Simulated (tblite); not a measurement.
# C2H5F3N2OSi2: geometry relaxation (part 1 of 2)

C2H5F3N2OSi2, computed with GFN2-xTB geometry optimisation, gas phase (tblite 0.8.0).

It belongs to a series of runs on one base structure; here: H on Si replaced by COCF3.

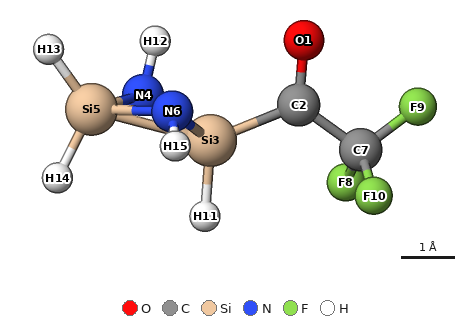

Fig. 1: The structure as given in the input (ball-and-stick view, seen at a tilt; atoms are numbered from 1 in the order of the input).

The input
```
{"job": {"kind": "relax", "xc": "GFN2-xTB", "basis": "xTB"}, "charge": 0, "multiplicity": 1}
O     -1.384400    -0.926700     1.253600
C     -1.413400    -0.403200     0.121800
Si     0.211800     0.049100    -0.589600
N      1.492400    -1.168300    -0.436700
Si     2.594300     0.202500    -0.070000
N      1.152600     1.064600     0.556800
C     -2.704200    -0.172200    -0.598100
F     -2.605500    -0.898600    -1.771100
F     -3.730500    -0.720100     0.157100
F     -2.929200     1.169000    -0.808100
H      0.158200     0.600200    -1.955800
H      1.358400    -1.696900     0.472500
H      3.560700    -0.074500     0.999500
H      3.121500     0.892000    -1.254700
H      1.113000     2.091100     0.395300
```

The first line tells a small driver script what to run in tblite; the rest is the geometry in Å.

Machine: 1 CPU thread, shared host.

Launch command:
```bash
OMP_NUM_THREADS=1 python <driver script> task.json out
```

Log
```
step      E/eV     max force
  0    -935.80015    3.962
  1    -936.04715    5.036
  2    -936.26556    1.005
  3    -936.35425    0.970
  4    -936.43774    0.985
  5    -936.47865    0.594
  6    -936.55905    0.704
  7    -936.60237    0.871
  8    -936.64107    0.606
  9    -936.67156    0.522
 10    -936.71201    0.748
 11    -936.74668    0.664
 12    -936.77176    0.581
 13    -936.78978    0.436
 14    -936.80822    0.693
 15    -936.83295    0.704
 16    -936.85728    0.419
 17    -936.83965    1.611
 18    -936.88132    0.314
 19    -936.89167    0.258
 20    -936.91946    0.686
 21    -936.93112    0.259
 22    -936.94065    0.232
 23    -936.97021    0.477
 24    -936.97727    0.307
 25    -936.98408    0.139
 26    -936.98694    0.159
 27    -936.99013    0.175
 28    -936.99324    0.140
 29    -936.99635    0.129
 30    -936.99952    0.125
 31    -937.00257    0.156
 32    -937.00502    0.138
 33    -937.00696    0.112
 34    -937.00910    0.141
 35    -937.01155    0.198
 36    -937.01398    0.163
 37    -937.01539    0.087
 38    -937.01638    0.091
 39    -937.01767    0.136
 40    -937.01959    0.202
 41    -937.02201    0.201
 42    -937.02504    0.144
 43    -937.02889    0.153
 44    -937.03321    0.167
 45    -937.03645    0.158
 46    -937.03828    0.126
 47    -937.03982    0.097
 48    -937.04170    0.132
 49    -937.04379    0.143
 50    -937.04559    0.132
 51    -937.04669    0.081
 52    -937.04732    0.080
 53    -937.04779    0.065
 54    -937.04827    0.063
 55    -937.04889    0.070
 56    -937.04930    0.058
 57    -937.04972    0.062
 58    -937.05012    0.057
 59    -937.05045    0.050
 60    -937.05076    0.042
 61    -937.05103    0.044
 62    -937.05128    0.049
 63    -937.05147    0.033
 64    -937.05161    0.029
 65    -937.05173    0.027
 66    -937.05187    0.041
 67    -937.05203    0.052
 68    -937.05219    0.040
 69    -937.05230    0.027
 70    -937.05238    0.026
 71    -937.05247    0.034
 72    -937.05259    0.039
 73    -937.05271    0.033
 74    -937.05282    0.032
 75    -937.05293    0.026
 76    -937.05307    0.039
 77    -937.05322    0.043
 78    -937.05336    0.034
 79    -937.05345    0.028
 80    -937.05351    0.023
 81    -937.05357    0.022
 82    -937.05363    0.027
 83    -937.05370    0.034
 84    -937.05376    0.031
 85    -937.05380    0.019
 86    -937.05383    0.010
 87    -937.05385    0.008
```

Trajectory as extended XYZ (Å, eV, eV/Å), 32 of the 88 frames kept, from step=0 to step=87
```
15
Properties=species:S:1:pos:R:3:forces:R:3 step=0 energy=-935.80015
O    -1.3844   -0.9267    1.2536   -0.5250   1.1400  -2.6830
C    -1.4134   -0.4032    0.1218    0.1620  -1.3450   3.7230
Si    0.2118    0.0491   -0.5896    1.4600   0.6930  -0.2160
N     1.4924   -1.1683   -0.4367   -0.2440   0.0730   1.2080
Si    2.5943    0.2025   -0.0700    0.2960   0.0040   0.7640
N     1.1526    1.0646    0.5568   -0.0880   0.8430  -1.7490
C    -2.7042   -0.1722   -0.5981   -0.7300  -0.7290   0.4850
F    -2.6055   -0.8986   -1.7711   -0.6590   1.2980   0.9260
F    -3.7305   -0.7201    0.1571    0.7430   1.0300  -1.4510
F    -2.9292    1.1690   -0.8081   -0.0410  -1.8660  -0.1860
H     0.1582    0.6002   -1.9558   -0.1640  -0.2750   0.2160
H     1.3584   -1.6969    0.4725    0.1960   0.4450  -1.5490
H     3.5607   -0.0745    0.9995   -0.2500   0.0630  -0.2710
H     3.1215    0.8920   -1.2547   -0.1170  -0.3730   0.1650
H     1.1130    2.0911    0.3953   -0.0390  -1.0010   0.6180
15
Properties=species:S:1:pos:R:3:forces:R:3 step=3 energy=-936.35425
O    -1.4093   -0.9314    1.2528   -0.1600   0.0820  -0.2160
C    -1.3924   -0.4062    0.1673    0.0970  -0.3060   0.9150
Si    0.2461    0.0730   -0.5973   -0.3520   0.0090  -0.1930
N     1.4938   -1.1439   -0.4108    0.2520   0.3120  -0.0730
Si    2.6050    0.2040   -0.0422    0.2400   0.0650   0.0460
N     1.1586    1.0787    0.4847    0.2740   0.4440  -0.4590
C    -2.7059   -0.1985   -0.5748    0.5210  -0.0810   0.1760
F    -2.6342   -0.8494   -1.7452   -0.2040   0.1480  -0.2520
F    -3.7260   -0.6868    0.1088   -0.5160   0.0050  -0.0380
F    -2.9337    1.1009   -0.8193   -0.0600  -0.1000  -0.1660
H     0.1502    0.5871   -1.9510   -0.1580  -0.1650  -0.1750
H     1.3627   -1.6971    0.4282    0.0010  -0.3070  -0.3170
H     3.5551   -0.0728    0.9949    0.1540  -0.0280   0.2550
H     3.1162    0.8713   -1.2450   -0.0180  -0.3530   0.1360
H     1.1094    2.0790    0.4215   -0.0710   0.2760   0.3610
15
Properties=species:S:1:pos:R:3:forces:R:3 step=6 energy=-936.55905
O    -1.4409   -0.9603    1.3091    0.0020  -0.1930   0.5320
C    -1.3788   -0.4256    0.2463   -0.2860   0.0590  -0.6410
Si    0.2316    0.0879   -0.6135    0.0970   0.1180   0.1770
N     1.5196   -1.0878   -0.4115   -0.1810  -0.1440   0.0640
Si    2.6409    0.2167   -0.0116   -0.0590   0.0660   0.2300
N     1.1951    1.1405    0.3764   -0.1330   0.4470  -0.0030
C    -2.6837   -0.2214   -0.5550   -0.5650   0.1080  -0.2240
F    -2.6631   -0.8144   -1.7621    0.3210  -0.3000   0.1400
F    -3.7774   -0.6690    0.0760    0.2000  -0.0860   0.0190
F    -2.9306    1.0667   -0.8395    0.2970   0.3270   0.2350
H     0.1142    0.5527   -1.9864   -0.2410  -0.2110  -0.0590
H     1.3692   -1.7465    0.3472    0.1320  -0.0900  -0.4540
H     3.5796   -0.0765    1.0394    0.0350   0.0250   0.1830
H     3.1226    0.8077   -1.2333    0.3440  -0.0980  -0.2820
H     1.0973    2.1373    0.4910    0.0380  -0.0290   0.0830
15
Properties=species:S:1:pos:R:3:forces:R:3 step=8 energy=-936.64107
O    -1.4550   -0.9745    1.3465   -0.1140   0.0730  -0.1070
C    -1.3960   -0.4475    0.2744   -0.0550   0.1500  -0.5850
Si    0.2255    0.1004   -0.6093   -0.0330   0.1900   0.1410
N     1.5230   -1.0633   -0.4141   -0.1160   0.2010   0.0560
Si    2.6551    0.2300    0.0142   -0.1690   0.1170   0.0380
N     1.2083    1.1978    0.3233   -0.0740  -0.0340   0.0060
C    -2.7053   -0.2239   -0.5604    0.1110   0.0180   0.1030
F    -2.6543   -0.8221   -1.7678    0.1800  -0.1020   0.3150
F    -3.7959   -0.6695    0.0656    0.0220   0.0020  -0.0910
F    -2.9085    1.0797   -0.8340    0.1880  -0.0410   0.2210
H     0.0773    0.5197   -2.0121   -0.2050  -0.2560   0.2820
H     1.3808   -1.7846    0.2775    0.1140  -0.1560  -0.2790
H     3.5975   -0.0770    1.0797   -0.1930   0.1070  -0.0380
H     3.1503    0.7650   -1.2441    0.2990  -0.1560   0.0060
H     1.0930    2.1777    0.5331    0.0440  -0.1120  -0.0680
15
Properties=species:S:1:pos:R:3:forces:R:3 step=11 energy=-936.74668
O    -1.4874   -0.9701    1.3499    0.0290   0.1790  -0.5210
C    -1.4230   -0.4610    0.2589    0.2310   0.0430   0.6210
Si    0.2063    0.1369   -0.5849   -0.2000  -0.1590   0.0110
N     1.5097   -1.0066   -0.4020   -0.0270   0.0670   0.1630
Si    2.6533    0.2628    0.0432    0.0460  -0.0240  -0.3090
N     1.2164    1.2669    0.2616    0.0710  -0.1870   0.1080
C    -2.7108   -0.2263   -0.5505    0.3570  -0.0620   0.0970
F    -2.6179   -0.8466   -1.7355   -0.0490   0.0560  -0.1570
F    -3.8176   -0.6675    0.0401   -0.0890   0.1120  -0.0050
F    -2.8550    1.0897   -0.7960   -0.0830  -0.1150  -0.0360
H    -0.0017    0.4414   -2.0025   -0.1340  -0.0370   0.1660
H     1.4141   -1.8523    0.1390    0.0840   0.0370  -0.2740
H     3.5864   -0.0587    1.1237   -0.3050   0.1730  -0.0980
H     3.2294    0.6859   -1.2477    0.0810  -0.1060   0.3710
H     1.0932    2.2136    0.5751   -0.0110   0.0240  -0.1380
15
Properties=species:S:1:pos:R:3:forces:R:3 step=14 energy=-936.80822
O    -1.5019   -0.9713    1.3454    0.1330  -0.2870   0.6170
C    -1.4151   -0.4457    0.2786   -0.1100   0.0880  -0.0220
Si    0.1855    0.1475   -0.5645    0.1140   0.0200   0.0300
N     1.4942   -0.9682   -0.3758   -0.0340  -0.2370   0.0110
Si    2.6515    0.2786    0.0352   -0.0890  -0.0470   0.0790
N     1.2235    1.2896    0.2349   -0.0600  -0.0190   0.0820
C    -2.6888   -0.2338   -0.5407   -0.1830   0.0730  -0.1550
F    -2.5995   -0.8517   -1.7283    0.0290   0.0620  -0.1080
F    -3.8287   -0.6505    0.0207    0.1940   0.0190   0.0520
F    -2.8309    1.0811   -0.7785   -0.0480   0.1060  -0.1680
H    -0.0678    0.3900   -1.9770   -0.1040   0.0900  -0.0390
H     1.4463   -1.8898    0.0194    0.0720  -0.0080  -0.1970
H     3.5406   -0.0253    1.1394   -0.1170   0.1060   0.1240
H     3.2930    0.6298   -1.2148    0.1800   0.1030  -0.0880
H     1.0937    2.2276    0.5785    0.0230  -0.0690  -0.2170
15
Properties=species:S:1:pos:R:3:forces:R:3 step=17 energy=-936.83965
O    -1.5079   -1.0055    1.4091   -0.1260   0.1080  -0.0280
C    -1.4235   -0.4286    0.3643   -0.0800  -0.2400  -0.2210
Si    0.1562    0.1645   -0.5250   -0.1380  -0.0310  -0.2080
N     1.4638   -0.9335   -0.3274    0.1500  -1.5990   0.1210
Si    2.6398    0.2987    0.0296    0.2600  -0.0580  -0.0220
N     1.2295    1.3255    0.1916   -0.1650   0.0610  -0.0290
C    -2.6702   -0.2322   -0.5425   -0.0260   0.1360   0.2540
F    -2.5597   -0.8477   -1.7374    0.0780   0.1500   0.3660
F    -3.8258   -0.6198   -0.0036    0.0010  -0.1330   0.0010
F    -2.7938    1.0887   -0.7837    0.0460  -0.0160  -0.1830
H    -0.2157    0.3103   -1.9396    0.0890   0.2000   0.1620
H     1.5208   -1.9684   -0.2530   -0.0900   1.4380  -0.2530
H     3.4372    0.0582    1.2064    0.0330   0.0490   0.2860
H     3.4472    0.5372   -1.1646   -0.0960   0.1470   0.0340
H     1.0976    2.2606    0.5483    0.0650  -0.2110  -0.2780
15
Properties=species:S:1:pos:R:3:forces:R:3 step=20 energy=-936.91946
O    -1.5149   -1.0040    1.4283   -0.1690   0.1530  -0.2860
C    -1.4315   -0.4475    0.3680    0.1140  -0.0270   0.2870
Si    0.1439    0.1390   -0.5244    0.0550  -0.1270  -0.0610
N     1.4594   -0.9572   -0.3137    0.2140  -0.6510  -0.0290
Si    2.6444    0.2749    0.0252    0.1240   0.0730   0.1060
N     1.2089    1.2890    0.2009    0.2050  -0.0660  -0.0730
C    -2.6669   -0.2066   -0.5167   -0.0060  -0.0610   0.0060
F    -2.5312   -0.8259   -1.7005    0.0790  -0.2120  -0.0440
F    -3.8138   -0.6289    0.0047   -0.1850   0.1180   0.0690
F    -2.7881    1.0989   -0.8206   -0.0490   0.0170   0.2270
H    -0.2466    0.3364   -1.9124    0.0660   0.1670  -0.1200
H     1.5432   -1.9700   -0.3459   -0.0830   0.6360  -0.1230
H     3.3927    0.1002    1.2634   -0.0720   0.0350  -0.0330
H     3.4885    0.5572   -1.1528   -0.2710   0.0190   0.2520
H     1.1074    2.2525    0.4691   -0.0200  -0.0720  -0.1770
15
Properties=species:S:1:pos:R:3:forces:R:3 step=22 energy=-936.94065
O    -1.5197   -0.9985    1.4215   -0.0990  -0.0100   0.0340
C    -1.4269   -0.4500    0.3622   -0.0080   0.1000   0.0700
Si    0.1495    0.1276   -0.5313    0.1390  -0.0170  -0.0410
N     1.4681   -0.9642   -0.3204    0.0900   0.0670  -0.0230
Si    2.6490    0.2692    0.0294   -0.0160   0.0910   0.1230
N     1.2115    1.2769    0.2062    0.1310  -0.1260  -0.0900
C    -2.6691   -0.2055   -0.5131   -0.0450  -0.0650  -0.0780
F    -2.5316   -0.8279   -1.6964    0.0450  -0.1960  -0.0420
F    -3.8175   -0.6297    0.0111   -0.0580   0.1420   0.0340
F    -2.7955    1.0985   -0.8198   -0.0430   0.0120   0.2280
H    -0.2281    0.3578   -1.9186    0.0420   0.1190  -0.0950
H     1.5350   -1.9599   -0.3239    0.0210  -0.1540  -0.1460
H     3.3985    0.0957    1.2619   -0.0310   0.0140   0.0260
H     3.4647    0.5748   -1.1512   -0.1490   0.0170   0.1420
H     1.1077    2.2434    0.4550   -0.0190   0.0070  -0.1420
15
Properties=species:S:1:pos:R:3:forces:R:3 step=25 energy=-936.98408
O    -1.5572   -0.9964    1.4470    0.0970   0.0590   0.0160
C    -1.4303   -0.4486    0.3908   -0.0110   0.0170  -0.0250
Si    0.1597    0.0920   -0.5428   -0.0330  -0.0120  -0.0070
N     1.4889   -0.9884   -0.3158   -0.0660   0.0450  -0.0420
Si    2.6588    0.2604    0.0616   -0.1000  -0.0750   0.0120
N     1.2209    1.2474    0.1838   -0.1010   0.0100  -0.0340
C    -2.6679   -0.1989   -0.4962    0.0360  -0.0200   0.0090
F    -2.4964   -0.8476   -1.6643   -0.1330  -0.0410  -0.0010
F    -3.8289   -0.6023    0.0191    0.0300   0.0180  -0.0340
F    -2.7954    1.1035   -0.8031    0.0290  -0.0160   0.0430
H    -0.2565    0.4032   -1.9116    0.0980  -0.0140   0.0450
H     1.5649   -1.9752   -0.4711    0.1050  -0.0070  -0.0590
H     3.3439    0.1436    1.3317    0.0540  -0.0680   0.0730
H     3.4772    0.5863   -1.1005    0.0110  -0.0120   0.0330
H     1.1137    2.2290    0.3439   -0.0180   0.1140  -0.0290
15
Properties=species:S:1:pos:R:3:forces:R:3 step=28 energy=-936.99324
O    -1.5528   -0.9869    1.4544    0.0750   0.0970  -0.0410
C    -1.4325   -0.4462    0.3924    0.0860  -0.0970   0.0520
Si    0.1568    0.0881   -0.5453   -0.0440   0.0080   0.0370
N     1.4856   -0.9933   -0.3227   -0.0030   0.0200   0.0060
Si    2.6488    0.2541    0.0757    0.0090   0.0460   0.0090
N     1.2118    1.2540    0.1706    0.0380  -0.0100   0.0300
C    -2.6653   -0.2030   -0.4941   -0.0490  -0.0030   0.0300
F    -2.5079   -0.8606   -1.6584   -0.0530   0.0550  -0.0290
F    -3.8306   -0.5934    0.0156   -0.0690  -0.0530   0.0810
F    -2.7876    1.1025   -0.7882    0.0660   0.0040  -0.0820
H    -0.2502    0.4049   -1.9079    0.0320  -0.0070  -0.0840
H     1.5857   -1.9739   -0.5112    0.0370   0.0700  -0.0250
H     3.3411    0.1410    1.3521   -0.0590  -0.0590  -0.0660
H     3.4811    0.5802   -1.0841   -0.0390  -0.0320   0.1190
H     1.1116    2.2404    0.3235   -0.0260  -0.0370  -0.0380
15
Properties=species:S:1:pos:R:3:forces:R:3 step=31 energy=-937.00257
O    -1.5322   -0.9656    1.4677    0.0060  -0.0100   0.1090
C    -1.4245   -0.4531    0.3938   -0.0830   0.0120  -0.1320
Si    0.1510    0.0832   -0.5482    0.0710   0.0530  -0.1250
N     1.4817   -0.9941   -0.3296    0.0580  -0.0540   0.0450
Si    2.6359    0.2498    0.0921    0.0190   0.0710   0.0430
N     1.2029    1.2528    0.1666   -0.0110   0.0520   0.0750
C    -2.6688   -0.2083   -0.4877   -0.0400  -0.0300  -0.0030
F    -2.5333   -0.8630   -1.6568    0.0200   0.0250   0.0160
F    -3.8374   -0.5900    0.0265    0.0240   0.0250   0.0890
F    -2.7731    1.0989   -0.7880    0.0230  -0.0370   0.0000
H    -0.2318    0.4121   -1.9151   -0.0260  -0.0300  -0.0720
H     1.6142   -1.9636   -0.5523   -0.0430   0.0550  -0.0100
H     3.3280    0.1272    1.3648   -0.0680  -0.0620  -0.0050
H     3.4777    0.5768   -1.0493    0.0650   0.0130  -0.0240
H     1.1052    2.2448    0.2880   -0.0150  -0.0850  -0.0060
15
Properties=species:S:1:pos:R:3:forces:R:3 step=34 energy=-937.00910
O    -1.5161   -0.9437    1.4773   -0.0180   0.0540  -0.1290
C    -1.4251   -0.4605    0.3852    0.1060   0.0220   0.0840
Si    0.1548    0.0820   -0.5646   -0.0100  -0.0710  -0.0330
N     1.4849   -0.9955   -0.3277   -0.0180   0.0850   0.0290
Si    2.6291    0.2552    0.1057    0.0340  -0.0220  -0.0560
N     1.1937    1.2486    0.1775   -0.0650  -0.0690   0.0120
C    -2.6752   -0.2144   -0.4817    0.0720  -0.0060   0.0120
F    -2.5474   -0.8638   -1.6530   -0.0490  -0.0580  -0.0040
F    -3.8394   -0.5849    0.0493    0.0310   0.0540   0.0020
F    -2.7600    1.0936   -0.7878   -0.0590  -0.0160   0.0480
H    -0.2229    0.4150   -1.9314   -0.0300  -0.0290  -0.0670
H     1.6294   -1.9525   -0.5844   -0.0270  -0.0430  -0.0190
H     3.3064    0.1093    1.3762   -0.0070  -0.0510   0.1120
H     3.4852    0.5789   -1.0256    0.0650   0.0360  -0.0350
H     1.0981    2.2407    0.2574   -0.0260   0.1140   0.0430
15
Properties=species:S:1:pos:R:3:forces:R:3 step=36 energy=-937.01398
O    -1.5062   -0.9264    1.4779    0.0100   0.0410  -0.1060
C    -1.4193   -0.4597    0.3784    0.1340  -0.0180   0.0910
Si    0.1581    0.0795   -0.5808   -0.0370  -0.0240   0.0460
N     1.4866   -0.9943   -0.3236   -0.0230   0.0510  -0.0320
Si    2.6268    0.2610    0.1114    0.0180  -0.0240  -0.0160
N     1.1817    1.2476    0.1879    0.0150  -0.0680  -0.0620
C    -2.6743   -0.2210   -0.4787    0.0540   0.0470   0.0090
F    -2.5607   -0.8710   -1.6513   -0.0700  -0.0460   0.0240
F    -3.8368   -0.5754    0.0659    0.0300  -0.0150  -0.0140
F    -2.7543    1.0878   -0.7799   -0.0540   0.0520  -0.0220
H    -0.2220    0.4089   -1.9492   -0.0110  -0.0320  -0.0360
H     1.6360   -1.9437   -0.6070   -0.0080  -0.0210   0.0000
H     3.2893    0.0906    1.3904   -0.0260  -0.0180   0.0470
H     3.5001    0.5801   -1.0136   -0.0010   0.0370   0.0310
H     1.0905    2.2437    0.2446   -0.0310   0.0390   0.0410
15
Properties=species:S:1:pos:R:3:forces:R:3 step=39 energy=-937.01767
O    -1.4947   -0.9135    1.4768    0.0350  -0.0390   0.0700
C    -1.4055   -0.4590    0.3752   -0.0910   0.0480  -0.0890
Si    0.1581    0.0794   -0.5905    0.0470   0.0410  -0.0440
N     1.4863   -0.9899   -0.3267    0.0240  -0.0180  -0.0470
Si    2.6260    0.2624    0.1165   -0.0170  -0.0110   0.0330
N     1.1763    1.2480    0.1852    0.0500   0.0370  -0.0630
C    -2.6699   -0.2214   -0.4767   -0.0340   0.0270  -0.0120
F    -2.5814   -0.8783   -1.6480    0.0250   0.0000   0.0330
F    -3.8308   -0.5715    0.0761    0.0490  -0.0140   0.0570
F    -2.7552    1.0875   -0.7790   -0.0030   0.0180  -0.0330
H    -0.2187    0.3988   -1.9655   -0.0070  -0.0370   0.0260
H     1.6392   -1.9369   -0.6167   -0.0060  -0.0220   0.0030
H     3.2777    0.0717    1.4018   -0.0520   0.0080  -0.0110
H     3.5070    0.5843   -1.0020   -0.0080   0.0420   0.0430
H     1.0811    2.2464    0.2460   -0.0130  -0.0790   0.0330
15
Properties=species:S:1:pos:R:3:forces:R:3 step=42 energy=-937.02504
O    -1.4657   -0.8860    1.4765    0.0300  -0.0140  -0.0550
C    -1.3883   -0.4524    0.3641   -0.0670   0.1210  -0.0390
Si    0.1670    0.0794   -0.6218   -0.0050  -0.0600  -0.0170
N     1.4946   -0.9873   -0.3453    0.0240  -0.0600  -0.0790
Si    2.6249    0.2599    0.1364   -0.0270  -0.0570  -0.0230
N     1.1770    1.2451    0.1601   -0.0410   0.0270  -0.0450
C    -2.6661   -0.2126   -0.4688   -0.0620  -0.0720   0.0280
F    -2.6164   -0.8957   -1.6271    0.1140   0.0690  -0.0310
F    -3.8085   -0.5642    0.1179   -0.0500   0.0640   0.1190
F    -2.7605    1.0932   -0.7881    0.0180  -0.1060  -0.0130
H    -0.2189    0.3737   -1.9987   -0.0020  -0.0120   0.0230
H     1.6468   -1.9279   -0.6560    0.0300  -0.0230   0.0210
H     3.2292    0.0376    1.4379   -0.0200   0.0230   0.0070
H     3.5236    0.6094   -0.9582    0.0250   0.0290   0.0460
H     1.0569    2.2358    0.2435    0.0330   0.0700   0.0590
```

The GFN2-xTB geometry optimisation behind this (15 atoms in its input) took 0.72 s of wall time on one thread of Arm Neoverse V2, with a peak memory of 0.18 GiB. The machine was shared with other jobs.
